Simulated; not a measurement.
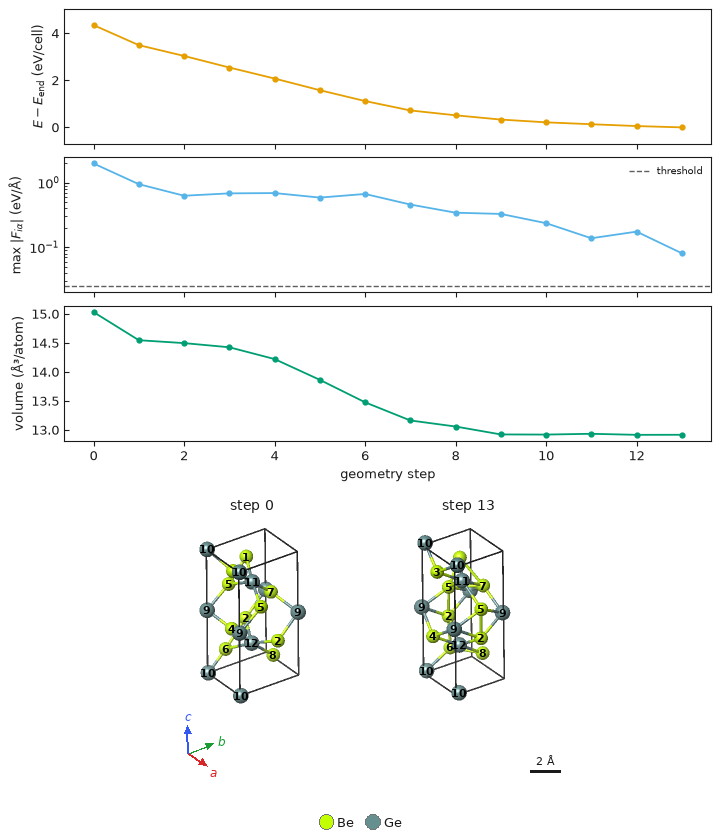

First and last geometry of a relaxation of solid Be₂Ge (a generated structure, set up in P1) (coarse preliminary run), with the history of the run. The picture is a ball-and-stick view of the cell of the calculation, seen from a free direction.

These are results of DFT PBE, scalar-relativistic, plane waves, PAW, not measurements.

Input file:
```yaml
crystal:
  lattice:
    - [0.0302891325, -0.0015810782, -3.8368441972]
    - [-0.0167809553, -4.8860231061, -0.0020236681]
    - [-9.6225656361, -0.0335619106, 0.0775358892]
  atoms:
    - { symbol: Be, position: [0.0157020378, 0.6706180745, 0.8337814857] }
    - { symbol: Be, position: [0.0087681216, 0.6489976684, 0.3387133387] }
    - { symbol: Be, position: [0.5269975916, 0.1603668964, 0.8975690506] }
    - { symbol: Be, position: [0.4456000928, 0.1751144384, 0.41163432] }
    - { symbol: Be, position: [0.0073946227, 0.3693277273, 0.6603760495] }
    - { symbol: Be, position: [0.027573918, 0.2954906352, 0.1499426148] }
    - { symbol: Be, position: [0.4902380738, 0.8238686233, 0.6095675149] }
    - { symbol: Be, position: [0.4683166939, 0.864852315, 0.0867335397] }
    - { symbol: Ge, position: [-0.0091170505, 1.0081706745, 0.5059330117] }
    - { symbol: Ge, position: [0.0029434864, 1.0119749255, 0.0004348825] }
    - { symbol: Ge, position: [0.5176584324, 0.4906928824, 0.7514373382] }
    - { symbol: Ge, position: [0.4979239795, 0.4805251391, 0.2538768535] }
basis:
  ecutwfc: 420
kpoints:
  mp_grid: { grid: [6, 4, 2] }
hamiltonian:
  xc: pbe
scf:
  occupations: { method: gaussian, width: 0.2 }
  lower_state_search: "off"
output:
  forces: true
  stress: true
  eigenvalues: true
relax:
  adjacent_minimum: "off"
  f_tol: 0.025
  max_steps: 60
  cell: { stress_tol: 0.25 }
```

Command:
```bash
dft run input.yaml --threads 1 --pin off --max-ram 2048MiB --backend cpu --events-out ev --progress --plain --runs-dir out
```

Question: What do the curves and the structures tell?

Answer: The run was cut off at its time limit before the relaxation converged, so the last structure is only a point on the way. The atom that moves furthest relative to the cell is Be4 (1.13 Å roughly along −b). Largest moves by element: Be 1.13 Å, Ge 0.32 Å. The volume changes by −14.1 %, with a 3.837 → 3.838 Å (0.0 %), b 4.886 → 4.020 Å (−17.7 %), c 9.623 → 10.048 Å (+4.4 %), α 89.6° → 90.9°, β 90.9° → 89.4°. Near-neighbour distances that change, for instance: Be6–Ge10 3.776 → 2.362 Å, Be4–Ge12 3.734 → 2.353 Å, Be6–Be8 3.555 → 2.361 Å, Be3–Ge11 3.570 → 2.391 Å. New near contacts form: Be2–Ge9 (3.51 → 2.40 Å), Be3–Ge11 (3.57 → 2.39 Å), Be4–Ge12 (3.73 → 2.35 Å), Be5–Ge9 (3.45 → 2.42 Å). Bond angles that change, for instance: Be4–Ge9–Be5 90.0° → 126.6°, Ge10–Be6–Ge12 129.1° → 93.3°, Be1–Ge11–Be5 172.3° → 138.0°. The space group stays P1 (No. 1). After 13 geometry steps the energy has fallen by 4.348 eV per cell of the calculation. The largest force component goes from 2 to 0.081 eV/Å. The pressure goes from 1.34 to −0.27 GPa. Cost: 6.9 min on 1 thread of Arm Neoverse V1, on a shared host, peak memory 0.46 GiB.
